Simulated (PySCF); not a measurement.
C$_{4}$H$_{8}$FNSi$_{2}$

The calculation's input:

```
{"job": {"kind": "uv", "xc": "CAM-B3LYP", "basis": "def2-SVPD", "nstates": 8, "ntriplets": 3}, "charge": 0, "multiplicity": 1}
C      1.357118     2.505159     1.227728
C      0.984880     1.425937     0.855327
Si     0.425620    -0.239055     0.286181
F     -0.123646    -1.017406     1.608395
C     -0.964570    -0.211757    -0.989514
Si    -2.588866     0.543983    -0.354441
N      1.825328    -0.959479    -0.413053
C      2.511039    -1.966466    -0.143987
H      1.682273     3.450945     1.554178
H     -0.622865     0.346316    -1.859645
H     -1.159397    -1.227224    -1.335590
H     -2.335401     1.896872     0.144944
H     -3.153810    -0.287303     0.708450
H     -3.532098     0.600781    -1.477148
H      2.318076    -2.646987     0.690103
H      3.368721    -2.205371    -0.768572
```

Run with:

```sh
OMP_NUM_THREADS=1 python probes_run.py task.json out
```

Geometry: GFN2-xTB.

Theory: CAM-B3LYP/def2-SVPD, SCF density, gas phase (PySCF).

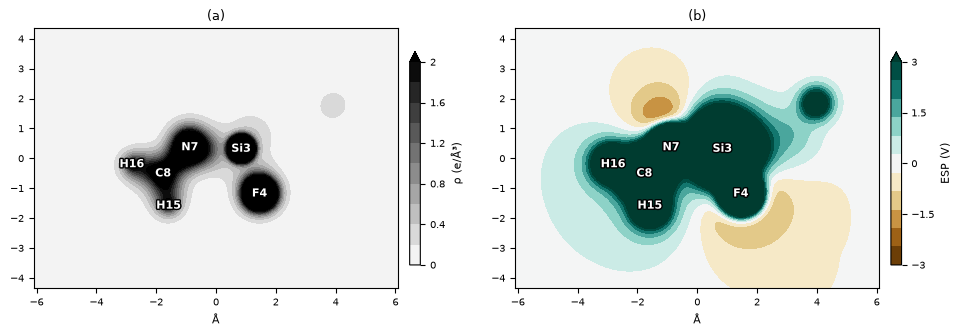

Figure 1. (a) total electron density; (b) molecular electrostatic potential on the plane of atoms N7, C8 and H16.

Question: Interpret the plot.

Answer:
- The plane passes through Si, F, N, C and H nuclei.
- C–N (1.25 Å): ρ is about 2.9 e/Å³ halfway.
- Si–F (1.63 Å): ρ is about 1 e/Å³ halfway.
- Si–N (1.72 Å): ρ at the midpoint is about 1.1 e/Å³.
- In this plane, outside the dense part of the molecule, the potential is most negative (−1.8 V) near N7.

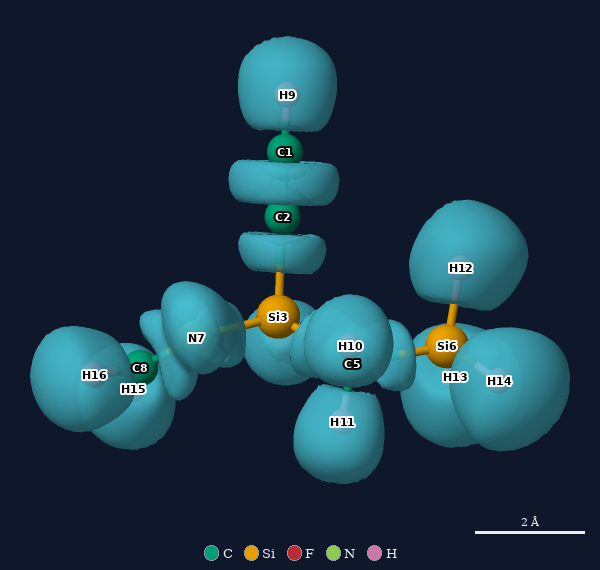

Figure 2. Isosurface of the ELF at 0.75 (cyan), seen across its widest extent. Only the valence region is drawn (cores and ρ < 0.01 e/Å³ removed).

Question: Where are the electrons localised?

Answer: The ELF exceeds this value in one region between bonded C–C atoms (shared pairs), one region between bonded C–Si atoms (shared pairs), eight regions around hydrogen nuclei, one region on C in which the atom's valence shell and bonds are merged, one region on N in which the atom's valence shell and bonds are merged and one region wrapped around F (its lone pairs, merged into a ring or cap).


C–C (1.20 Å): the ELF peaks at about 0.85 between the atoms: a multiple bond. C–N (1.25 Å): the ELF peaks at about 0.90 between the atoms; a multiple bond.

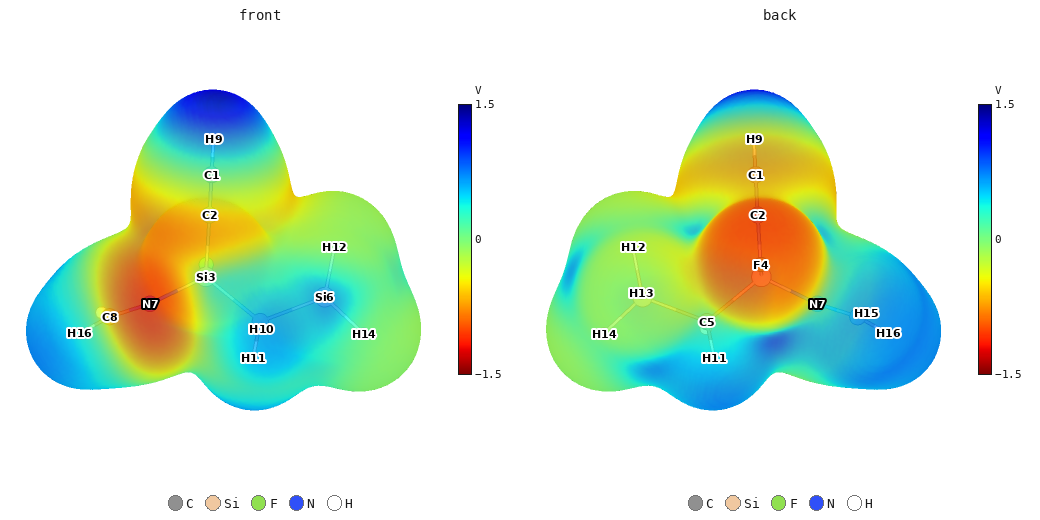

Figure 3. The electrostatic potential painted on the density surface at 0.001 e/bohr³, seen from the front and from behind; the colour scale runs from red (negative) to blue (positive).

Question: Which sites attract a positive test charge, and which a negative one?

Answer: A positive charge is drawn to the negative regions and a negative charge to the positive ones. The most negative region (about −1.1 V) lies over F4 and N7, the most positive (about +1.3 V) over H9.

Question: How polar is the molecule by this calculation?

Answer: Its dipole moment is 1.40 D.

Time and hardware: the TDDFT CAM-B3LYP/def2-SVPD run behind this (16 atoms in its input) took 2.9 min on one thread of Arm Neoverse V1, with a peak memory of 1 GiB. The host was shared, so the time is rough.
